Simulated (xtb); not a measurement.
C3H4N2: geometry relaxation (part 1 of 2)

C3H4N2, SMILES c1cn[nH]c1, computed with GFN2-xTB (xtb 6.7.1 later snapshot).

The geometry comes from this level: PBE0-D4/def2-TZVP.

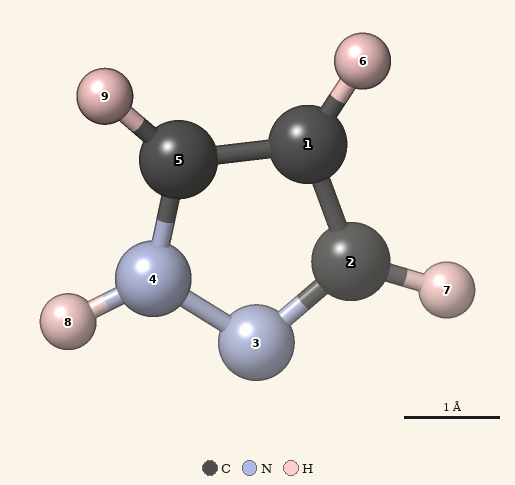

*The structure as given in the input (ball-and-stick view, seen at a tilt; atoms are numbered from 1 in the order of the input).*

**The input (input.xyz)**
```
9

C      0.28370000     0.95319000     0.19304000
C      1.12220000     0.04662000    -0.47884000
N      0.54945000    -1.13764000    -0.62163000
N     -0.64525000    -0.99891000    -0.04901000
C     -0.85647000     0.23266000     0.45495000
H      0.47934000     1.98093000     0.44976000
H      2.11790000     0.20812000    -0.86361000
H     -1.27330000    -1.78253000    -0.03378000
H     -1.77755000     0.49756000     0.94912000
```

Command:
```bash
xtb input.xyz --opt vtight > xtb.out
```

**Output**
```
* xtb version 6.7.1
   ID    Z sym.   atoms
    1    6 C      1, 2, 5
    2    7 N      3, 4
    3    1 H      6-9

           -------------------------------------------------
          |                Calculation Setup                |
           -------------------------------------------------

          program call               : xtb input.xyz --opt vtight
          coordinate file            : input.xyz
          omp threads                :                     1

           -------------------------------------------------
          |                 G F N 2 - x T B                 |
           -------------------------------------------------

      * Hamiltonian:
        H0-scaling (s, p, d)           1.850000    2.230000    2.230000
        zeta-weighting                 0.500000
      * Dispersion:
        s8                             2.700000
        a1                             0.520000
        a2                             5.000000
        s9                             5.000000
      * Repulsion:
        kExp                           1.500000    1.000000
        rExp                           1.000000
      * Coulomb:
        alpha                          2.000000
        third order                    shell-resolved
        anisotropic                    true
        a3                             3.000000
        a5                             4.000000
        cn-shift                       1.200000
        cn-exp                         4.000000
        max-rad                        5.000000

          ...................................................
          :                      SETUP                      :
          :.................................................:
          :  # basis functions                  24          :
          :  # atomic orbitals                  24          :
          :  # shells                           14          :
          :  # electrons                        26          :
          :  max. iterations                   250          :
          :  Hamiltonian                  GFN2-xTB          :
          :  restarted?                      false          :
          :  GBSA solvation                  false          :
          :  PC potential                    false          :
          :  electronic temp.          300.0000000     K    :
          :  accuracy                    1.0000000          :
          :  -> integral cutoff          0.2500000E+02      :
          :  -> integral neglect         0.1000000E-07      :
          :  -> SCF convergence          0.1000000E-05 Eh   :
          :  -> wf. convergence          0.1000000E-03 e    :
          :  Broyden damping             0.4000000          :
          :  net charge                          0          :
          :  unpaired electrons                  0          :
          ...................................................

 iter      E             dE          RMSdq      gap      omega  full diag
   1    -14.4313110 -0.144313E+02  0.354E+00    5.46       0.0  T
   2    -14.4774221 -0.461110E-01  0.287E+00    4.96       1.0  T
   3    -14.4867393 -0.931726E-02  0.166E+00    5.03       1.0  T
   4    -14.4863205  0.418788E-03  0.444E-01    4.91       1.0  T
   5    -14.4871127 -0.792118E-03  0.110E-01    4.90       1.0  T
   6    -14.4871267 -0.140513E-04  0.532E-02    4.87       1.0  T
   7    -14.4871387 -0.119726E-04  0.188E-02    4.89       1.8  T
   8    -14.4871388 -0.168353E-06  0.769E-03    4.89       4.3  T
   9    -14.4871391 -0.255655E-06  0.198E-03    4.89      16.8  T
  10    -14.4871391 -0.560808E-08  0.103E-03    4.89      32.4  T
  11    -14.4871391 -0.403042E-08  0.172E-04    4.89     193.9  T
  12    -14.4871391 -0.672902E-10  0.465E-05    4.89     716.7  T

   *** convergence criteria satisfied after 12 iterations ***

         #    Occupation            Energy/Eh            Energy/eV
      -------------------------------------------------------------
         1        2.0000           -0.6912012             -18.8085
       ...           ...                  ...                  ...
         7        2.0000           -0.5372015             -14.6180
         8        2.0000           -0.4877137             -13.2714
         9        2.0000           -0.4752983             -12.9335
        10        2.0000           -0.4587687             -12.4837
        11        2.0000           -0.4062143             -11.0537
        12        2.0000           -0.4023437             -10.9483
        13        2.0000           -0.3924197             -10.6783 (HOMO)
        14                         -0.2128669              -5.7924 (LUMO)
        15                         -0.1581136              -4.3025
        16                          0.0201297               0.5478
        17                          0.1171242               3.1871
        18                          0.1406669               3.8277
       ...                                ...                  ...
        24                          0.6715617              18.2741
      -------------------------------------------------------------
                  HL-Gap            0.1795528 Eh            4.8859 eV
             Fermi-level           -0.3026433 Eh           -8.2353 eV

 SCC (total)                   0 d,  0 h,  0 min,  0.004 sec
 SCC setup                      ...        0 min,  0.000 sec (  1.604%)
 Dispersion                     ...        0 min,  0.000 sec (  1.134%)
 classical contributions        ...        0 min,  0.000 sec (  0.189%)
 integral evaluation            ...        0 min,  0.000 sec ( 12.618%)
 iterations                     ...        0 min,  0.002 sec ( 59.526%)
 molecular gradient             ...        0 min,  0.001 sec ( 22.907%)
 printout                       ...        0 min,  0.000 sec (  1.670%)

         :::::::::::::::::::::::::::::::::::::::::::::::::::::
         ::                     SUMMARY                     ::
         :::::::::::::::::::::::::::::::::::::::::::::::::::::
         :: total energy             -14.278680504711 Eh    ::
         :: gradient norm              0.019264649764 Eh/a0 ::
         :: HOMO-LUMO gap              4.885879143031 eV    ::
         ::.................................................::
         :: SCC energy               -14.487138039453 Eh    ::
         :: -> isotropic ES            0.008789277651 Eh    ::
         :: -> anisotropic ES          0.002802675724 Eh    ::
         :: -> anisotropic XC          0.014292791653 Eh    ::
         :: -> dispersion             -0.004899641742 Eh    ::
         :: repulsion energy           0.208457534742 Eh    ::
         :: add. restraining           0.000000000000 Eh    ::
         :: total charge               0.000000000000 e     ::
         :::::::::::::::::::::::::::::::::::::::::::::::::::::

      -----------------------------------------------------------
     |                   =====================                   |
     |                        A N C O P T                        |
     |                   =====================                   |
     |               Approximate Normal Coordinate               |
     |                Rational Function Optimizer                |
      -----------------------------------------------------------

          ...................................................
          :                      SETUP                      :
          :.................................................:
          :   optimization level         verytight          :
          :   max. optcycles                   200          :
          :   ANC micro-cycles                  20          :
          :   degrees of freedom                21          :
          :.................................................:
          :   RF solver                   davidson          :
          :   write xtbopt.log                true          :
          :   linear?                        false          :
          :   energy convergence         0.1000000E-06 Eh   :
          :   grad. convergence          0.2000000E-03 Eh/α :
          :   maximum RF displ.          1.0000000          :
          :   Hlow (freq-cutoff)         0.1000000E-01      :
          :   Hmax (freq-cutoff)         5.0000000          :
          :   S6 in model hess.         20.0000000          :
          ...................................................

generating ANC from exact Hessian ...
Using Lindh-Hessian (1995)
 Shifting diagonal of input Hessian by    0.0000000000000000
 Lowest  eigenvalues of input Hessian
    0.000000    0.000000    0.000000    0.000000    0.000000    0.000000
    0.020628    0.033660    0.075196    0.101547    0.109948    0.116160
    0.148342    0.180383    0.200058    0.223280    0.266232    0.392072
 Highest eigenvalues
    1.128317    1.577947    1.804709    1.920921    2.069822    2.133281

........................................................................
.............................. CYCLE    1 ..............................
........................................................................

 iter      E             dE          RMSdq      gap      omega  full diag
   1    -14.4871391 -0.144871E+02  0.980E-06    4.89       0.0  T
   2    -14.4871391 -0.692779E-13  0.583E-06    4.89    5719.5  T
   3    -14.4871391  0.355271E-14  0.317E-06    4.89   10501.2  T
     SCC iter.                  ...        0 min,  0.001 sec
     gradient                   ...        0 min,  0.001 sec
 * total energy  :   -14.2786805 Eh     change       -0.1279332E-10 Eh
   gradient norm :     0.0192648 Eh/α   predicted     0.0000000E+00 (-100.00%)
   displ. norm   :     0.0400330 α      lambda       -0.5841762E-03
   maximum displ.:     0.0290369 α      in ANC's #12, #4, #6, ...

........................................................................
.............................. CYCLE    2 ..............................
........................................................................

 iter      E             dE          RMSdq      gap      omega  full diag
   1    -14.4910518 -0.144911E+02  0.100E-01    4.86       0.0  T
   2    -14.4910537 -0.195664E-05  0.570E-02    4.86       1.0  T
   3    -14.4910535  0.267573E-06  0.102E-02    4.85       3.3  T
   4    -14.4910542 -0.741061E-06  0.362E-03    4.86       9.2  T
   5    -14.4910542 -0.355952E-07  0.149E-03    4.86      22.4  T
   6    -14.4910542 -0.211834E-08  0.524E-04    4.86      63.6  T
   7    -14.4910542 -0.126859E-08  0.143E-04    4.86     233.4  T
     SCC iter.                  ...        0 min,  0.001 sec
     gradient                   ...        0 min,  0.001 sec
 * total energy  :   -14.2790329 Eh     change       -0.3524079E-03 Eh
   gradient norm :     0.0060680 Eh/α   predicted    -0.2925543E-03 ( -16.98%)
   displ. norm   :     0.0112002 α      lambda       -0.4264332E-04
   maximum displ.:     0.0068224 α      in ANC's #12, #6, #4, ...

........................................................................
.............................. CYCLE    3 ..............................
........................................................................

 iter      E             dE          RMSdq      gap      omega  full diag
   1    -14.4921176 -0.144921E+02  0.275E-02    4.85       0.0  T
   2    -14.4921179 -0.307791E-06  0.165E-02    4.85       2.0  T
   3    -14.4921177  0.145429E-06  0.674E-03    4.85       4.9  T
   4    -14.4921180 -0.247455E-06  0.113E-03    4.85      29.5  T
   5    -14.4921180 -0.444560E-08  0.489E-04    4.85      68.1  T
   6    -14.4921180 -0.363446E-09  0.172E-04    4.85     193.9  T
     SCC iter.                  ...        0 min,  0.001 sec
     gradient                   ...        0 min,  0.001 sec
 * total energy  :   -14.2790568 Eh     change       -0.2391125E-04 Eh
   gradient norm :     0.0019802 Eh/α   predicted    -0.2132366E-04 ( -10.82%)
   displ. norm   :     0.0043679 α      lambda       -0.3465950E-05
   maximum displ.:     0.0033464 α      in ANC's #6, #7, #18, ...

........................................................................
.............................. CYCLE    4 ..............................
........................................................................

 iter      E             dE          RMSdq      gap      omega  full diag
   1    -14.4921682 -0.144922E+02  0.104E-02    4.85       0.0  T
   2    -14.4921684 -0.200830E-06  0.598E-03    4.85       5.6  T
   3    -14.4921684 -0.198630E-07  0.326E-03    4.85      10.2  T
   4    -14.4921684 -0.822390E-08  0.107E-03    4.85      31.3  T
   5    -14.4921684 -0.494614E-08  0.179E-04    4.85     186.7  T
   6    -14.4921684 -0.976446E-10  0.872E-05    4.85     382.2  T
     SCC iter.                  ...        0 min,  0.001 sec
     gradient                   ...        0 min,  0.001 sec
 * total energy  :   -14.2790595 Eh     change       -0.2685419E-05 Eh
   gradient norm :     0.0004482 Eh/α   predicted    -0.1731600E-05 ( -35.52%)
   displ. norm   :     0.0014647 α      lambda       -0.3675278E-06
   maximum displ.:     0.0009975 α      in ANC's #12, #14, #4, ...

........................................................................
.............................. CYCLE    5 ..............................
........................................................................

 iter      E             dE          RMSdq      gap      omega  full diag
   1    -14.4920358 -0.144920E+02  0.306E-03    4.85       0.0  T
   2    -14.4920358 -0.416108E-08  0.167E-03    4.85      19.9  T
   3    -14.4920358  0.374596E-09  0.540E-04    4.85      61.7  T
   4    -14.4920358 -0.740343E-09  0.178E-04    4.85     187.5  T
     SCC iter.                  ...        0 min,  0.001 sec
     gradient                   ...        0 min,  0.001 sec
 * total energy  :   -14.2790598 Eh     change       -0.2604362E-06 Eh
   gradient norm :     0.0001189 Eh/α   predicted    -0.1815534E-06 ( -30.29%)
   displ. norm   :     0.0008093 α      lambda       -0.3626697E-07
   maximum displ.:     0.0006955 α      in ANC's #4, #7, #6, ...

........................................................................
.............................. CYCLE    6 ..............................
........................................................................

 iter      E             dE          RMSdq      gap      omega  full diag
   1    -14.4920593 -0.144921E+02  0.124E-03    4.85       0.0  T
   2    -14.4920593 -0.266109E-09  0.723E-04    4.85      46.1  T
   3    -14.4920593  0.294317E-09  0.278E-04    4.85     119.9  T
     SCC iter.                  ...        0 min,  0.001 sec
     gradient                   ...        0 min,  0.001 sec
 * total energy  :   -14.2790598 Eh     change       -0.3630469E-07 Eh
   gradient norm :     0.0000359 Eh/α   predicted    -0.1918349E-07 ( -47.16%)
   displ. norm   :     0.0003571 α      lambda       -0.4097589E-08
   maximum displ.:     0.0002838 α      in ANC's #4, #7, #13, ...

   *** GEOMETRY OPTIMIZATION CONVERGED AFTER 6 ITERATIONS ***

------------------------------------------------------------------------
 total energy gain   :        -0.0003793 Eh       -0.2380 kcal/mol
 total RMSD          :         0.0172859 a0        0.0091 Å
 total power (kW/mol):        -0.1659759 (step)  -62.2954 (real)
------------------------------------------------------------------------
```

The xtb run behind this (9 atoms in its input) took 0.04 s of wall time on one thread of Arm Neoverse V1. The host was shared, so the time is rough.
